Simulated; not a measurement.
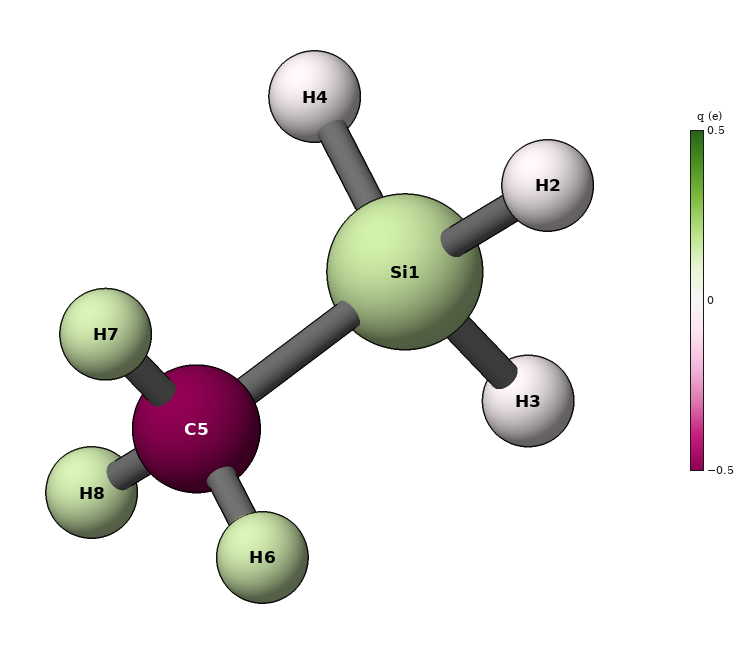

Atoms are coloured by their Mulliken charges. The geometry was computed by an optimisation with PBE0-D4/def2-TZVP. Level of theory: RKS PBE0-D4/def2-TZVP.

Question: Which atom carries the highest charge (most positive or least negative)?

Answer: Si1 (0.16 e).

Question: And the lowest?

Answer: C5 (−0.50 e).

Give the Mulliken charges atom by atom.

```csv
atom,value (e)
Si1,0.16
H2,−0.03
H3,−0.03
H4,−0.03
C5,−0.50
H6,0.14
H7,0.14
H8,0.14
```

Mulliken values depend strongly on the basis set and can even reverse the polarity of a bond.

Run time: the PBE0-D4/def2-TZVP vibrational analysis behind this (8 atoms in its input) took 7.5 s (wall time) on 8 threads of AMD EPYC 9R45. The host was shared, and the program was a development build.
